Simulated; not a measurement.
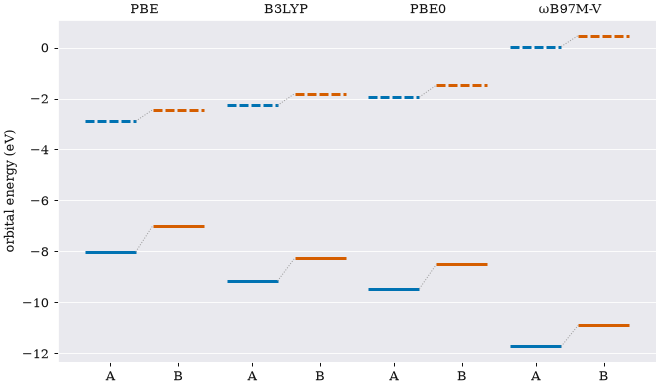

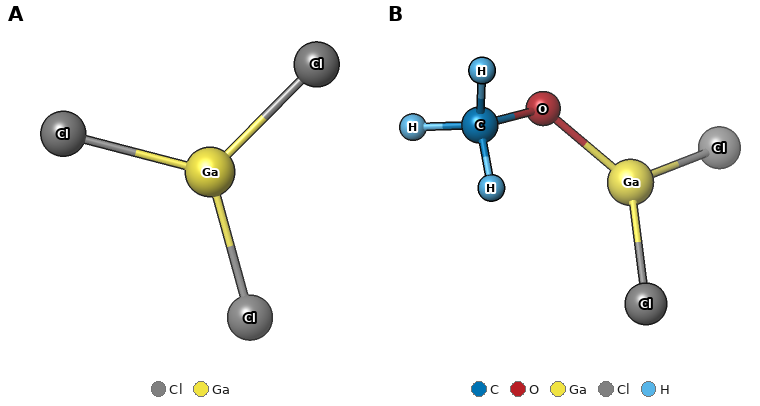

One change: A, GaCl₃ (SMILES [Cl][Ga]([Cl])[Cl]), becomes B, CH₃Cl₂GaO (SMILES C[O][Ga]([Cl])[Cl]). Cl on Ga is replaced by CH₃O (bound through O). HOMO (solid) and LUMO (dashed) computed in def2-TZVPP at PBE0-D4/def2-TZVP geometries, both minima by their frequencies, gas phase. Empty levels above zero depend strongly on the basis.

> What does the change do to HOMO and LUMO?

PBE: the HOMO rises by 1.03 eV, the LUMO rises by 0.45 eV, and the separation goes from 5.13 to 4.55 eV. B3LYP: the HOMO rises by 0.89 eV, the LUMO rises by 0.46 eV, and the separation goes from 6.89 to 6.46 eV. PBE0: the HOMO rises by 0.95 eV, the LUMO rises by 0.47 eV, and the separation goes from 7.52 to 7.03 eV. ωB97M-V: the HOMO rises by 0.83 eV, the LUMO rises by 0.43 eV, and the separation goes from 11.76 to 11.36 eV.

> Do the functionals agree on the effect?

They agree on the direction for both levels; the HOMO shift lies between 0.83 and 1.03 eV and the LUMO shift between 0.43 and 0.47 eV, while the separations themselves differ by up to 6.8 eV between functionals.

Caveats: one conformer of each flexible molecule.
